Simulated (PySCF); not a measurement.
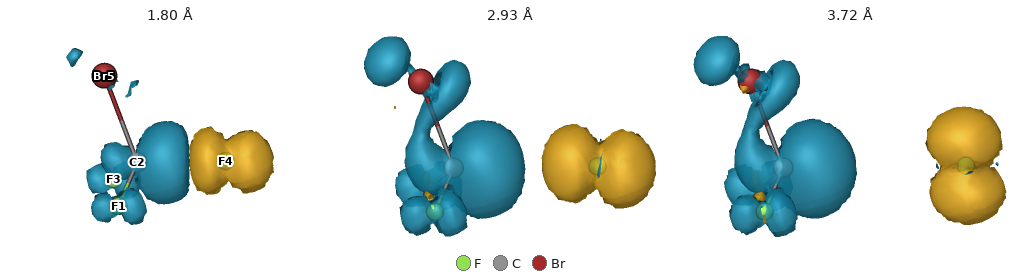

Figure 1: CBrF3, SMILES `FC(F)(F)Br`. Rigid stretch of the C2–F4 bond. Broken-symmetry UHF spin density at ±0.03 e/Å³ (yellow: α, teal: β).

Computed with PySCF, def2-SVP basis, geometry: GFN2-xTB. No frequency check shows the geometry to be a minimum. GFN2-xTB bond lengths at metals and heavier atoms can be off by up to 0.1 Å and shapes distorted, which carries into these values.

The calculation's input:

```python
import numpy as np
from pyscf import gto, scf, mcscf

mol = gto.M(atom='''
F     -1.27124    -1.21129    -0.25866
C     -0.81857    -0.00003     0.00000
F     -1.27125     0.38165     1.17834
F     -1.27123     0.82966    -0.91969
Br     1.12100     0.00000     0.00000
''', basis='def2-svp', charge=0, spin=0, verbose=4)
# stretch the bond between atoms 2 and 4, from long to short, fragments rigid
a, b, move = 1, 3, [3]
xyz = mol.atom_coords(unit='Angstrom')
u = xyz[b] - xyz[a]
r0 = np.linalg.norm(u)
rows, last, dm_u = [], None, None
for r in [3.72, 2.93, 2.39, 2.06, 1.8, 1.6, 1.46, 1.33, 1.22]:
    new = xyz.copy()
    new[move] += u / r0 * (r - r0)
    m = mol.set_geom_(new, unit='Angstrom', inplace=False)
    rhf = scf.RHF(m).density_fit(auxbasis='def2-universal-jkfit').run()
    uhf = scf.UHF(m).density_fit(auxbasis='def2-universal-jkfit').newton()
    if dm_u is None:
        c = rhf.mo_coeff
        h = m.nelectron // 2 - 1
        ca, cb = c.copy(), c.copy()
        ca[:, h], cb[:, h] = (c[:, h] + c[:, h + 1]) / 2**.5, (c[:, h] - c[:, h + 1]) / 2**.5
        dm_u = np.array([x[:, :h + 1] @ x[:, :h + 1].T for x in (ca, cb)])
    uhf.kernel(dm0=dm_u)
    for _ in range(3):
        c, _, stable, _ = uhf.stability(return_status=True)
        if stable:
            break
        uhf.kernel(c, uhf.mo_occ)
    dm_u = uhf.make_rdm1()
    mc = mcscf.CASSCF(rhf, 2, 2)
    mc.natorb = True
    mc.fix_spin_(ss=0)
    guess = mcscf.addons.make_natural_orbitals(uhf)[1] if last is None else mcscf.project_init_guess(mc, last.mo_coeff, last.mol)
    mc.kernel(guess)
    last = mc
    act = slice(mc.ncore, mc.ncore + mc.ncas)
    print('r %.3f  RHF %.6f  UHF %.6f  <S^2> %.3f  CASSCF %.6f  occupations' % (r, rhf.e_tot, uhf.e_tot, uhf.spin_square()[0], mc.e_tot), mc.mo_occ[act].round(4))
    rows.append((new, rhf.e_tot, uhf.e_tot, uhf.spin_square()[0], mc.e_tot, mc.mo_occ[act], mc.mo_coeff[:, act], dm_u[0] - dm_u[1], rhf.converged and uhf.converged and mc.converged))
    np.savez('result.npz', **{k: [row[i] for row in rows] for i, k in enumerate('xyz rhf uhf s2 cas occ c spin ok'.split())})
```

Run with:

```sh
OMP_NUM_THREADS=1 python input.py
```

The run took 2.6 min on 1 thread of Intel(R) Xeon(R) Platinum 8488C (Sapphire Rapids), on a shared host, peak memory 0.27 GiB.

Q: How does the broken-symmetry solution share the spin, and how far is it from a pure singlet?

A: At 3.72 Å excess α spin lies mostly on F4 and excess β on C2; the two could be swapped at no cost. ⟨S²⟩ is 0.17 at 1.80 Å, 1.00 at 2.93 Å and 1.01 at 3.72 Å, against 0 for a pure singlet and 1 for an equal mix of singlet and triplet.

Q: Where does the UHF solution part from RHF?

A: Between 1.60 Å (⟨S²⟩ = 0, the two coincide) and 1.80 Å (⟨S²⟩ = 0.17); at 3.72 Å ⟨S²⟩ is 1.01 and UHF lies 6.1 eV below RHF.

Q: How much energy does the stretch cost?

A: By CASSCF, 4.5 eV from the lowest point of the scan (1.33 Å) to 3.72 Å; RHF gives 9.7 eV from its own lowest point. The fragments aren't relaxed and dynamic correlation is missing, so this isn't a bond dissociation energy.
